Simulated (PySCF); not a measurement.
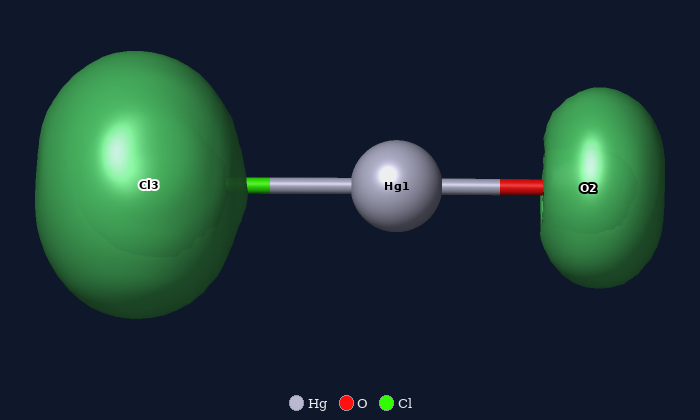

Figure. ClHgO (charge −1). Isosurface of the ELF at 0.75 (green), seen from one side. Only the valence region is drawn (cores and ρ < 0.01 e/Å³ removed).

Core potentials replace the inner electrons of Hg.

The calculation used RKS PBE0, Hg def2-SVP with ECP60, O def2-SVP, Cl def2-SVP; non-relativistic Hamiltonian with scalar-relativistic core potentials where named; density fitting in PySCF.

Identify the bonds, lone pairs and shells in this picture.

Answer. The ELF exceeds this value in one region wrapped around Cl (its valence shell) and one region wrapped around O (its valence shell).

Values along some short contacts:
Hg–O (1.89 Å): the ELF peaks at about 0.70 in the valence shell of O, 0.5 Å from its nucleus, and is about 0.30 at the midpoint. Hg–Cl (2.42 Å): the ELF peaks at about 0.85 in the valence shell of Cl, 0.9 Å from its nucleus, and is about 0.30 at the midpoint.

The PySCF run behind this (3 atoms in its input) took 2.5 s of wall time on 2 threads of Arm Neoverse V2. The host was shared with other jobs, which can slow a run.
